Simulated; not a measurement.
The lithium ion Li²⁺ in the configuration 2s1. Computed with the in-house radial solver: Dirac Kohn-Sham, LDA (Slater exchange, Perdew-Wang correlation), spin-unpolarised, spherical densities, point nucleus.

Wanted: the large and small radial components of the 2s1/2 spinor.

The spinor has κ = −1: the large component has l = 0 and 1 radial node (r = 0.660 bohr), the small one has l = 1. The small component carries 0.0029 % of the norm; ⟨r⟩ = 2.02 bohr and the eigenvalue is −25.5 eV.

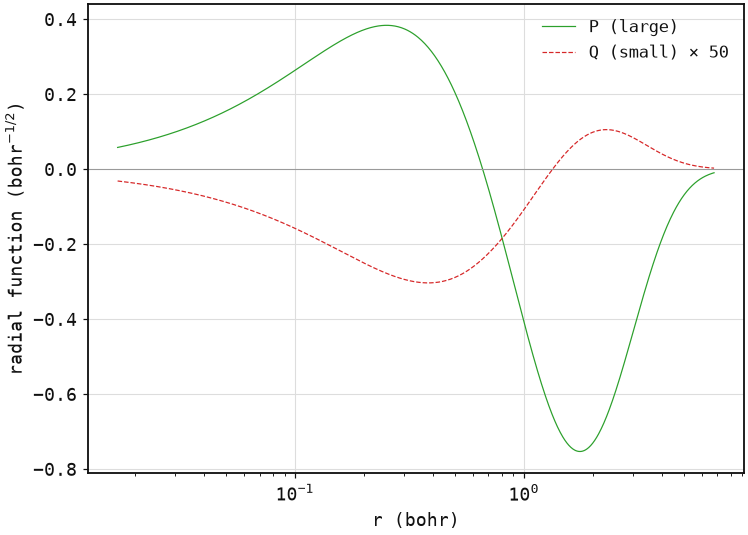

Cost: the run behind this took 0.02 s of wall time on one thread (processor not recorded).
